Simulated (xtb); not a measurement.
## Geometry relaxation of C$_{4}$H$_{7}$NSi (part 1 of 4)

C$_{4}$H$_{7}$NSi, computed with GFN1-xTB (xtb 6.7.1).

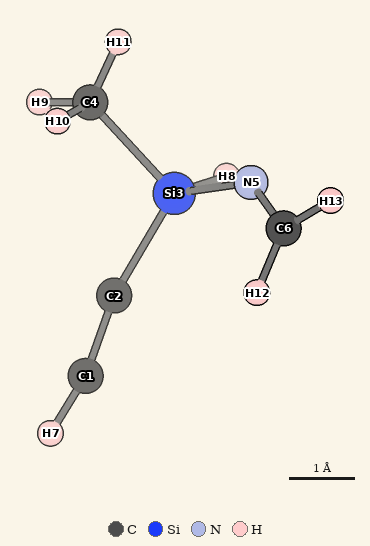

Fig. 1: The input geometry (ball-and-stick view, seen at a tilt; atoms are numbered from 1 in the order of the input).

## Input file (coord)
```
$coord
     -4.563367337530      2.770999902845     -0.742227729969  c
     -2.888805429454      0.915118773111     -0.660383691512  c
     -0.511775629071     -1.479731144627      0.131619424580  si
      1.647992358764     -1.846829341597     -2.876560004167  c
      1.690473402045     -0.566029666109      2.459138400498  n
      2.070081585960      1.291401039047      3.969898848091  c
     -5.986576773769      4.043069043637     -1.241039837825  h
     -1.464235390405     -3.837447944016      1.167680669668  h
      0.358745607499     -2.581630447896     -4.480635127794  h
      2.248301656774     -0.039627556833     -3.431856025888  h
      3.155502477423     -3.067743596195     -2.597352969253  h
      0.724067461912      2.817449370988      3.794437777420  h
      3.488528912365      1.067827541242      5.146480127806  h
$end
```

## File input.inp
```
$chrg 0
$spin 0
$end
```

Hardware: 1 thread of AMD EPYC (Zen 5), 64 GiB of memory available, shared host.

Command:
```bash
xtb coord --opt sloppy --gfn 1 -I input.inp | tee coord.out
```

## Output
```
* xtb version 6.7.1
   ID    Z sym.   atoms
    1    6 c      1, 2, 4, 6
    2   14 si     3
    3    7 n      5
    4    1 h      7-13

           -------------------------------------------------
          |                Calculation Setup                |
           -------------------------------------------------

          program call               : xtb coord --opt sloppy --gfn 1 -I input.inp
          coordinate file            : coord
          omp threads                :                     1

           -------------------------------------------------
          |                 G F N 1 - x T B                 |
           -------------------------------------------------

      * Hamiltonian:
        H0-scaling (s, p, d)           1.850000    2.250000    2.000000
        zeta-weighting                 0.000000
      * Dispersion:
        s8                             2.400000
        a1                             0.630000
        a2                             5.000000
        s9                             0.000000
      * Repulsion:
        kExp                           1.500000
        rExp                           1.000000
      * Coulomb:
        alpha                          2.000000
        third order                    atomic
        anisotropic                    false
      * Halogen bond correction:
        rad-scale                      1.300000
        damping                        0.440000

          ...................................................
          :                      SETUP                      :
          :.................................................:
          :  # basis functions                  44          :
          :  # atomic orbitals                  43          :
          :  # shells                           27          :
          :  # electrons                        32          :
          :  # halogen bonds                     0          :
          :  max. iterations                   250          :
          :  Hamiltonian                  GFN1-xTB          :
          :  restarted?                      false          :
          :  GBSA solvation                  false          :
          :  PC potential                    false          :
          :  electronic temp.          300.0000000     K    :
          :  accuracy                    1.0000000          :
          :  -> integral cutoff          0.2500000E+02      :
          :  -> integral neglect         0.1000000E-07      :
          :  -> SCF convergence          0.1000000E-05 Eh   :
          :  -> wf. convergence          0.2000000E-04 e    :
          :  Broyden damping             0.4000000          :
          :  net charge                          0          :
          :  unpaired electrons                  0          :
          ...................................................

 iter      E             dE          RMSdq      gap      omega  full diag
   1    -17.3826730 -0.173827E+02  0.838E+00    3.06       0.0  T
   2    -17.4126349 -0.299619E-01  0.505E+00    2.73       1.0  T
   3    -17.3665376  0.460973E-01  0.204E+00    2.99       1.0  T
   4    -17.4184217 -0.518841E-01  0.467E-01    2.80       1.0  T
   5    -17.4199108 -0.148905E-02  0.119E-01    2.78       1.0  T
   6    -17.4200269 -0.116132E-03  0.224E-02    2.81       1.2  T
   7    -17.4200294 -0.249182E-05  0.821E-03    2.80       3.4  T
   8    -17.4200298 -0.346365E-06  0.304E-03    2.80       9.1  T
   9    -17.4200298 -0.114375E-07  0.890E-04    2.80      31.2  T
  10    -17.4200298 -0.555344E-08  0.269E-04    2.80     103.0  T
  11    -17.4200298 -0.666237E-09  0.999E-05    2.80     277.7  T
  12    -17.4200298 -0.719567E-10  0.144E-05    2.80    1920.8  T

   *** convergence criteria satisfied after 12 iterations ***

         #    Occupation            Energy/Eh            Energy/eV
      -------------------------------------------------------------
         1        2.0000           -0.7382259             -20.0881
       ...           ...                  ...                  ...
        10        2.0000           -0.4931320             -13.4188
        11        2.0000           -0.4808212             -13.0838
        12        2.0000           -0.4618080             -12.5664
        13        2.0000           -0.4463375             -12.1455
        14        2.0000           -0.4454943             -12.1225
        15        2.0000           -0.4241874             -11.5427
        16        2.0000           -0.3934315             -10.7058 (HOMO)
        17                         -0.2905084              -7.9051 (LUMO)
        18                         -0.2678142              -7.2876
        19                         -0.2665405              -7.2529
        20                         -0.1422511              -3.8708
        21                         -0.1341059              -3.6492
       ...                                ...                  ...
        43                          1.4053378              38.2412
      -------------------------------------------------------------
                  HL-Gap            0.1029230 Eh            2.8007 eV
             Fermi-level           -0.3419700 Eh           -9.3055 eV

 SCC (total)                   0 d,  0 h,  0 min,  0.006 sec
 SCC setup                      ...        0 min,  0.000 sec (  0.786%)
 Dispersion                     ...        0 min,  0.000 sec (  0.375%)
 classical contributions        ...        0 min,  0.000 sec (  0.185%)
 integral evaluation            ...        0 min,  0.001 sec ( 22.422%)
 iterations                     ...        0 min,  0.002 sec ( 32.373%)
 molecular gradient             ...        0 min,  0.003 sec ( 42.747%)
 printout                       ...        0 min,  0.000 sec (  1.007%)

         :::::::::::::::::::::::::::::::::::::::::::::::::::::
         ::                     SUMMARY                     ::
         :::::::::::::::::::::::::::::::::::::::::::::::::::::
         :: total energy             -17.156677997272 Eh    ::
         :: gradient norm              0.294575351353 Eh/a0 ::
         :: HOMO-LUMO gap              2.800677892499 eV    ::
         ::.................................................::
         :: SCC energy               -17.420029779546 Eh    ::
         :: -> electrostatic           0.017358478568 Eh    ::
         :: repulsion energy           0.268287490874 Eh    ::
         :: dispersion energy         -0.004935708601 Eh    ::
         :: halogen bond corr.         0.000000000000 Eh    ::
         :: add. restraining           0.000000000000 Eh    ::
         :: total charge              -0.000000000000 e     ::
         :::::::::::::::::::::::::::::::::::::::::::::::::::::

      -----------------------------------------------------------
     |                   =====================                   |
     |                        A N C O P T                        |
     |                   =====================                   |
     |               Approximate Normal Coordinate               |
     |                Rational Function Optimizer                |
      -----------------------------------------------------------
      -----------------------------------------------------------
     |                   =====================                   |
     |                        A N C O P T                        |
     |                   =====================                   |
     |               Approximate Normal Coordinate               |
     |                Rational Function Optimizer                |
      -----------------------------------------------------------

          ...................................................
          :                      SETUP                      :
          :.................................................:
          :   optimization level            sloppy          :
          :   max. optcycles                   200          :
          :   ANC micro-cycles                  20          :
          :   degrees of freedom                33          :
          :.................................................:
          :   RF solver                   davidson          :
          :   write xtbopt.log                true          :
          :   linear?                        false          :
          :   energy convergence         0.1000000E-03 Eh   :
          :   grad. convergence          0.6000000E-02 Eh/α :
          :   maxmium RF displ.          1.0000000          :
          :   Hlow (freq-cutoff)         0.1000000E-01      :
          :   Hmax (freq-cutoff)         5.0000000          :
          :   S6 in model hess.         20.0000000          :
          ...................................................

generating ANC from exact Hessian ...
Using Lindh-Hessian (1995)
 Shifting diagonal of input Hessian by    1.0140152684751701E-002
 Lowest  eigenvalues of input Hessian
    0.010000    0.000000    0.000000    0.000000    0.000000    0.000000
    0.000000    0.010186    0.012707    0.012792    0.014551    0.014843
    0.020379    0.024048    0.031534    0.034595    0.040208    0.043748
 Highest eigenvalues
    1.055059    1.068633    1.258195    1.635632    1.941416    2.074302

........................................................................
.............................. CYCLE    1 ..............................
........................................................................

 iter      E             dE          RMSdq      gap      omega  full diag
   1    -17.4200298 -0.174200E+02  0.340E-06    2.80       0.0  T
   2    -17.4200298 -0.177636E-13  0.189E-06    2.80   14650.0  T
   3    -17.4200298 -0.817124E-13  0.790E-07    2.80   35113.9  T
     SCC iter.                  ...        0 min,  0.001 sec
     gradient                   ...        0 min,  0.003 sec
 * total energy  :   -17.1566780 Eh     change       -0.1360689E-11 Eh
   gradient norm :     0.2945736 Eh/α   predicted     0.0000000E+00 (-100.00%)
   displ. norm   :     0.2824901 α      lambda       -0.6116787E-01
   maximum displ.:     0.1181447 α      in ANC's #32, #10, #29, ...

........................................................................
.............................. CYCLE    2 ..............................
........................................................................

 iter      E             dE          RMSdq      gap      omega  full diag
   1    -17.4832080 -0.174832E+02  0.184E-01    2.89       0.0  T
   2    -17.4832668 -0.588043E-04  0.105E-01    2.89       1.0  T
   3    -17.4832598  0.697965E-05  0.372E-02    2.88       1.0  T
   4    -17.4832738 -0.139915E-04  0.144E-02    2.88       1.9  T
   5    -17.4832743 -0.488093E-06  0.220E-03    2.88      12.6  T
   6    -17.4832743 -0.171345E-07  0.672E-04    2.88      41.3  T
   7    -17.4832743 -0.338996E-08  0.164E-04    2.88     169.4  T
   8    -17.4832743 -0.700098E-10  0.421E-05    2.88     658.1  T
     SCC iter.                  ...        0 min,  0.001 sec
     gradient                   ...        0 min,  0.003 sec
 * total energy  :   -17.1937826 Eh     change       -0.3710457E-01 Eh
   gradient norm :     0.0653179 Eh/α   predicted    -0.3302457E-01 ( -11.00%)
   displ. norm   :     0.2355665 α      lambda       -0.7746062E-02
   maximum displ.:     0.1263647 α      in ANC's #10, #7, #13, ...

........................................................................
.............................. CYCLE    3 ..............................
........................................................................

 iter      E             dE          RMSdq      gap      omega  full diag
   1    -17.4910582 -0.174911E+02  0.853E-02    2.90       0.0  T
   2    -17.4911204 -0.621218E-04  0.361E-02    2.89       1.0  T
   3    -17.4911224 -0.202048E-05  0.155E-02    2.89       1.8  T
   4    -17.4911226 -0.209005E-06  0.670E-03    2.89       4.1  T
   5    -17.4911226 -0.209552E-07  0.174E-03    2.89      16.0  T
   6    -17.4911226 -0.292432E-07  0.680E-04    2.89      40.8  T
   7    -17.4911226 -0.295814E-08  0.110E-04    2.89     251.7  T
   8    -17.4911226 -0.243787E-10  0.272E-05    2.89    1018.0  T
     SCC iter.                  ...        0 min,  0.001 sec
     gradient                   ...        0 min,  0.003 sec
 * total energy  :   -17.1991463 Eh     change       -0.5363724E-02 Eh
   gradient norm :     0.0352399 Eh/α   predicted    -0.4087952E-02 ( -23.79%)
   displ. norm   :     0.2515794 α      lambda       -0.3745822E-02
   maximum displ.:     0.1263563 α      in ANC's #7, #13, #10, ...

........................................................................
.............................. CYCLE    4 ..............................
........................................................................

 iter      E             dE          RMSdq      gap      omega  full diag
   1    -17.4863285 -0.174863E+02  0.730E-02    2.90       0.0  T
   2    -17.4863714 -0.429132E-04  0.317E-02    2.89       1.0  T
   3    -17.4863727 -0.130399E-05  0.156E-02    2.89       1.8  T
   4    -17.4863729 -0.123457E-06  0.578E-03    2.89       4.8  T
   5    -17.4863729 -0.210619E-07  0.170E-03    2.89      16.3  T
   6    -17.4863729 -0.355880E-07  0.360E-04    2.89      77.0  T
   7    -17.4863729 -0.651415E-09  0.866E-05    2.89     320.3  T
   8    -17.4863729 -0.118590E-10  0.190E-05    2.89    1459.2  T
     SCC iter.                  ...        0 min,  0.001 sec
     gradient                   ...        0 min,  0.003 sec
 * total energy  :   -17.2010414 Eh     change       -0.1895119E-02 Eh
   gradient norm :     0.0234808 Eh/α   predicted    -0.1991449E-02 (   5.08%)
   displ. norm   :     0.4203427 α      lambda       -0.3503782E-02
   maximum displ.:     0.2647776 α      in ANC's #2, #1, #13, ...

........................................................................
.............................. CYCLE    5 ..............................
........................................................................

 iter      E             dE          RMSdq      gap      omega  full diag
   1    -17.4847875 -0.174848E+02  0.553E-02    2.86       0.0  T
   2    -17.4848037 -0.162271E-04  0.358E-02    2.86       1.0  T
   3    -17.4848058 -0.211087E-05  0.166E-02    2.86       1.7  T
   4    -17.4848059 -0.115274E-06  0.724E-03    2.86       3.8  T
   5    -17.4848061 -0.150794E-06  0.194E-03    2.86      14.3  T
   6    -17.4848061 -0.417620E-07  0.349E-04    2.86      79.4  T
   7    -17.4848061 -0.483492E-09  0.133E-04    2.86     208.1  T
   8    -17.4848061 -0.445617E-10  0.435E-05    2.86     637.0  T
     SCC iter.                  ...        0 min,  0.001 sec
     gradient                   ...        0 min,  0.003 sec
 * total energy  :   -17.1999029 Eh     change        0.1138525E-02 Eh
   gradient norm :     0.0351578 Eh/α   predicted    -0.2061440E-02 (-281.06%)
   displ. norm   :     0.2286056 α      lambda       -0.4488461E-02
   maximum displ.:     0.1518746 α      in ANC's #1, #2, #4, ...

........................................................................
.............................. CYCLE    6 ..............................
........................................................................
```

Run time: the xtb run behind this (13 atoms in its input) needed 0.11 s on one thread of AMD EPYC 9R45 (Zen 5). The machine was shared with other jobs.
